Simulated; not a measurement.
WH4SOF4: nudged elastic band (part 2 of 2)

The same run, continued: WH4SOF4; RKS BHLYP/def2-SVP. It belongs to a series of runs on one base structure; here: band between the two ends.

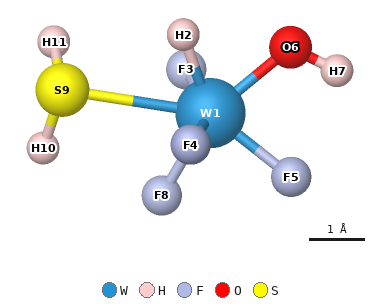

Figure 1. The starting structure (ball-and-stick view, seen at a tilt; atoms are numbered from 1 in the order of the input). Sticks mark near contacts.

The last band as extended XYZ, continued
```
11
Properties=species:S:1:pos:R:3:forces:R:3 image=6 energy=-25623.05278
W     0.4547    0.1483   -0.4504    0.0103  -0.0092  -0.0031
H    -0.9976    0.5666    2.8227   -0.0286   0.0038   0.0548
F     1.7831    0.1815   -1.7391    0.0270   0.0032  -0.0462
F    -0.0466    1.8751   -0.8593    0.0193  -0.0019  -0.0297
F    -1.0956   -0.0315    0.5517    0.0165   0.0165   0.0163
O     1.1014   -1.3935    0.2510    0.0094   0.0233  -0.0547
H     1.4945   -2.0936    0.7641    0.0026  -0.0228   0.0276
F    -0.5994   -0.4761   -1.8597   -0.0055  -0.0067   0.0027
S     1.7091    1.3986    1.1316   -0.0145   0.0111  -0.0261
H     2.3322    0.4048    1.7810    0.0039  -0.0168  -0.0068
H    -0.4562    0.8888    3.2343   -0.0404  -0.0006   0.0650
11
Properties=species:S:1:pos:R:3:forces:R:3 image=7 energy=-25623.06824
W     0.4694    0.2432   -0.6606    0.0379  -0.0046   0.0232
H    -1.3802    0.1307    4.0373    0.0086   0.0014  -0.0250
F     1.4160   -0.0594   -2.2259    0.0164   0.0150   0.0155
F    -0.0483    1.8822   -1.3280   -0.0025  -0.0058  -0.0026
F    -0.7562    0.3681    0.7224    0.0159   0.0007   0.0097
O     1.2790   -1.1854    0.1109   -0.0419  -0.0265  -0.0294
H     1.9032   -1.8339    0.4264    0.0009   0.0202   0.0108
F    -0.9454   -0.5556   -1.5798   -0.0096  -0.0124   0.0122
S     2.0683    1.6886    0.3373   -0.0011   0.0351   0.0028
H     2.7723    0.8116    1.0688   -0.0208  -0.0222  -0.0250
H    -1.0987   -0.0211    4.7192   -0.0037  -0.0009   0.0080
11
Properties=species:S:1:pos:R:3:forces:R:3 image=8 energy=-25623.05140
W     0.5089    0.1167   -0.3811   -0.0280  -0.0052   0.0230
H    -0.9872    0.4864    3.9158    0.0106  -0.0087  -0.0260
F     1.5849    0.6501   -1.7781   -0.0026  -0.0002  -0.0077
F    -0.6032    1.5215   -0.8472    0.0036  -0.0046  -0.0030
F    -0.3652   -0.0564    1.2311    0.0214   0.0015  -0.0108
O     1.3355   -1.5340   -0.3163   -0.0213  -0.0089   0.0216
H     1.0618   -2.3789   -0.6776    0.0193   0.0122  -0.0091
F    -0.8270   -0.8768   -1.2684   -0.0034   0.0077  -0.0013
S     2.0081    1.2826    1.0214    0.0086   0.0108  -0.0052
H     2.8803    1.6577    0.0717   -0.0019  -0.0079   0.0088
H    -0.9174    0.6001    4.6569   -0.0063   0.0032   0.0098
11
Properties=species:S:1:pos:R:3:forces:R:3 image=9 energy=-25623.05362
W     0.2463    0.2839   -0.3301    0.0027  -0.0025   0.0062
H    -0.0326   -0.2754    3.5583   -0.0069   0.0046   0.0046
F     1.5701    0.5250   -1.5982   -0.0030   0.0011  -0.0001
F    -0.8955    1.4362   -1.2194    0.0026  -0.0009   0.0033
F    -0.8887    0.4822    1.1069    0.0027  -0.0036   0.0014
O     0.9495   -1.2477    0.4224   -0.0064   0.0027  -0.0201
H     0.7723   -2.1710    0.2353    0.0105  -0.0023   0.0084
F    -0.5408   -0.9617   -1.5063   -0.0040   0.0007   0.0060
S     1.5322    1.8648    0.8609    0.0051   0.0025  -0.0016
H     2.5353    2.0187   -0.0146    0.0011   0.0004  -0.0018
H     0.4315   -0.4861    4.1128   -0.0043  -0.0026  -0.0061
11
Properties=species:S:1:pos:R:3:forces:R:3 image=10 energy=-25623.06592
W     0.0359    0.3260   -0.3933   -0.0236  -0.0151  -0.0202
H     1.2995   -0.7046    3.1878    0.0058   0.0021   0.0148
F     1.7528    0.3721   -1.0751    0.0165   0.0078   0.0151
F    -0.5960    1.3110   -1.8263   -0.0050  -0.0076   0.0034
F    -1.5583    0.7235    0.4321   -0.0097   0.0073  -0.0036
O     0.3405   -1.0548    0.7974    0.0135   0.0109   0.0145
H     0.2182   -2.0015    0.7096   -0.0012   0.0084  -0.0064
F    -0.3374   -1.1045   -1.5624   -0.0032   0.0055  -0.0008
S     0.8269    2.0993    0.9486    0.0231  -0.0188  -0.0032
H     2.1021    2.1183    0.5340   -0.0117   0.0049   0.0001
H     1.5952   -0.6159    3.8756   -0.0045  -0.0055  -0.0136
```

The run was set up as follows.

Input
```yaml
crystal:
  periodic: [false, false, false]
  atoms:
    - { symbol: W, position_ang: [0.134555, -0.144747, 0.240208] }
    - { symbol: H, position_ang: [0.145164, -0.116482, 1.922209] }
    - { symbol: F, position_ang: [1.84842, -0.85, 0.361877] }
    - { symbol: F, position_ang: [-1.161557, 1.125823, 0.578792] }
    - { symbol: F, position_ang: [-0.960689, -0.749596, -1.166461] }
    - { symbol: O, position_ang: [-0.48654, -1.813069, 0.898851] }
    - { symbol: H, position_ang: [-0.939553, -2.337011, 0.233683] }
    - { symbol: F, position_ang: [0.906394, 0.93141, -1.126597] }
    - { symbol: S, position_ang: [1.516878, 1.889906, 1.480695] }
    - { symbol: H, position_ang: [2.08042, 2.345843, 0.348617] }
    - { symbol: H, position_ang: [2.596008, 1.186924, 1.856129] }
basis:
  gaussian: { orbitals: def2-SVP }
hamiltonian:
  xc: { name: BHLYP }
neb:
  order_check: false
  images: 9
  f_tol: 0.05
  max_iterations: 60
  final_atoms:
    - { symbol: W, position_ang: [0.0359422, 0.32602903, -0.39328242] }
    - { symbol: H, position_ang: [1.29950411, -0.70459821, 3.18778044] }
    - { symbol: F, position_ang: [1.75278172, 0.37209971, -1.07510489] }
    - { symbol: F, position_ang: [-0.59601365, 1.31103857, -1.82627946] }
    - { symbol: F, position_ang: [-1.55830345, 0.72350297, 0.43211187] }
    - { symbol: O, position_ang: [0.34050207, -1.05476685, 0.79737779] }
    - { symbol: H, position_ang: [0.21823286, -2.00146703, 0.70961289] }
    - { symbol: F, position_ang: [-0.33739464, -1.10450519, -1.56243638] }
    - { symbol: S, position_ang: [0.82692995, 2.09924978, 0.94857945] }
    - { symbol: H, position_ang: [2.10208722, 2.11832429, 0.53401187] }
    - { symbol: H, position_ang: [1.59523161, -0.61590607, 3.87563185] }
  initial_path:
    images:
      - { positions_ang: [[0.134555, -0.144747, 0.240208], [0.145164, -0.116482, 1.922209], [1.84842, -0.85, 0.361877], [-1.161557, 1.125823, 0.578792], [-0.960689, -0.749596, -1.166461], [-0.48654, -1.813069, 0.898851], [-0.939553, -2.337011, 0.233683], [0.906394, 0.93141, -1.126597], [1.516878, 1.889906, 1.480695], [2.08042, 2.345843, 0.348617], [2.596008, 1.186924, 1.856129]] }
      - { positions_ang: [[0.1088467, -0.12148623, 0.1926037], [0.11802438, -0.09541466, 1.95218947], [1.84952721, -0.66826012, 0.28917683], [-0.94547715, 1.26454613, 0.46041152], [-1.13693701, -0.62279395, -0.93196942], [-0.36974689, -1.84369959, 0.72272632], [-0.6524544, -2.32514314, 0.36544586], [0.72570081, 0.73634748, -1.27082686], [1.55454533, 1.89650294, 1.35271136], [2.21385703, 2.14656504, 0.59464499], [2.21361399, 1.10183711, 1.90088922]] }
      - { positions_ang: [[0.0831384, -0.09822547, 0.14499941], [0.09088476, -0.07434732, 1.98216995], [1.85063442, -0.48652023, 0.21647666], [-0.7293973, 1.40326925, 0.34203105], [-1.31318501, -0.4959919, -0.69747784], [-0.25295379, -1.87433017, 0.54660164], [-0.3653558, -2.31327528, 0.49720873], [0.54500762, 0.54128495, -1.41505672], [1.59221266, 1.90309988, 1.22472771], [2.34729407, 1.94728709, 0.84067298], [1.83121998, 1.01675022, 1.94564944]] }
      - { positions_ang: [[0.05743011, -0.0749647, 0.09739511], [0.06374514, -0.05327999, 2.01215042], [1.85174163, -0.30478035, 0.14377649], [-0.51331745, 1.54199238, 0.22365057], [-1.48943302, -0.36918986, -0.46298626], [-0.13616068, -1.90496076, 0.37047696], [-0.0782572, -2.30140742, 0.62897159], [0.36431443, 0.34622243, -1.55928659], [1.62987998, 1.90969681, 1.09674407], [2.4807311, 1.74800913, 1.08670097], [1.44882597, 0.93166333, 1.99040966]] }
      - { positions_ang: [[0.03172181, -0.05170394, 0.04979082], [0.03660552, -0.03221265, 2.0421309], [1.85284884, -0.12304047, 0.07107632], [-0.2972376, 1.68071551, 0.10527009], [-1.66568103, -0.24238781, -0.22849468], [-0.01936757, -1.93559135, 0.19435229], [0.2088414, -2.28953956, 0.76073445], [0.18362123, 0.15115991, -1.70351645], [1.66754731, 1.91629375, 0.96876042], [2.61416813, 1.54873117, 1.33272896], [1.06643196, 0.84657644, 2.03516988]] }
      - { positions_ang: [[0.00601351, -0.02844317, 0.00218652], [0.00946589, -0.01114531, 2.07211137], [1.85395605, 0.05869941, -0.00162385], [-0.08115775, 1.81943863, -0.01311039], [-1.84192904, -0.11558576, 0.0059969], [0.09742554, -1.96622193, 0.01822761], [0.49594, -2.2776717, 0.89249732], [0.00292804, -0.04390261, -1.84774631], [1.70521464, 1.92289069, 0.84077678], [2.74760517, 1.34945321, 1.57875696], [0.68403794, 0.76148955, 2.0799301]] }
      - { positions_ang: [[0.01199925, 0.04245127, -0.07690727], [0.26747354, -0.14983589, 2.29524518], [1.83372119, 0.12137947, -0.21632006], [-0.18412893, 1.71775862, -0.3757442], [-1.78520392, 0.05223199, 0.09121989], [0.14604084, -1.78393092, 0.17405764], [0.44039857, -2.22243077, 0.85592043], [-0.06513649, -0.25602313, -1.79068432], [1.5295577, 1.95816251, 0.86233731], [2.61850158, 1.50322743, 1.36980794], [0.86627668, 0.48601042, 2.43907045]] }
      - { positions_ang: [[0.01798499, 0.11334571, -0.15600105], [0.52548118, -0.28852647, 2.518379], [1.81348632, 0.18405953, -0.43101627], [-0.28710011, 1.61607861, -0.73837802], [-1.7284788, 0.22004973, 0.17644289], [0.19465615, -1.6016399, 0.32988768], [0.38485714, -2.16718984, 0.81934354], [-0.13320103, -0.46814365, -1.73362234], [1.35390076, 1.99343433, 0.88389785], [2.48939799, 1.65700164, 1.16085892], [1.04851541, 0.2105313, 2.7982108]] }
      - { positions_ang: [[0.02397073, 0.18424015, -0.23509484], [0.78348882, -0.42721705, 2.74151281], [1.79325146, 0.24673959, -0.64571247], [-0.39007129, 1.51439859, -1.10101183], [-1.67175369, 0.38786748, 0.26166588], [0.24327146, -1.41934888, 0.48571772], [0.32931572, -2.1119489, 0.78276666], [-0.20126557, -0.68026416, -1.67656035], [1.17824382, 2.02870615, 0.90545838], [2.3602944, 1.81077586, 0.9519099], [1.23075414, -0.06494782, 3.15735115]] }
      - { positions_ang: [[0.02995646, 0.25513459, -0.31418863], [1.04149647, -0.56590763, 2.96464662], [1.77301659, 0.30941965, -0.86040868], [-0.49304247, 1.41271858, -1.46364564], [-1.61502857, 0.55568522, 0.34688888], [0.29188676, -1.23705786, 0.64154775], [0.27377429, -2.05670797, 0.74618977], [-0.2693301, -0.89238468, -1.61949837], [1.00258688, 2.06397797, 0.92701891], [2.23119081, 1.96455007, 0.74296089], [1.41299287, -0.34042695, 3.5164915]] }
      - { positions_ang: [[0.0359422, 0.32602903, -0.39328242], [1.29950411, -0.70459821, 3.18778044], [1.75278172, 0.37209971, -1.07510489], [-0.59601365, 1.31103857, -1.82627946], [-1.55830345, 0.72350297, 0.43211187], [0.34050207, -1.05476685, 0.79737779], [0.21823286, -2.00146703, 0.70961289], [-0.33739464, -1.10450519, -1.56243638], [0.82692995, 2.09924978, 0.94857945], [2.10208722, 2.11832429, 0.53401187], [1.59523161, -0.61590607, 3.87563185]] }
```

Run as:
```bash
dft run input.yaml --threads 4 --pin off --max-ram 5120MiB --backend cpu --events-out ev --progress --plain --runs-dir out
```

Results in brief

```csv
quantity,value
outcome,converged
"highest image above the start",1.176 eV
"highest image above the end",1.365 eV
hardware,"4 threads of Arm Neoverse V1, 24 GiB of memory available, shared host"
wall time,21 min (CPU time 79 min)
peak memory,0.45 GiB
```

Remarks

Whether the highest image is a saddle point, and of what order, was not checked.
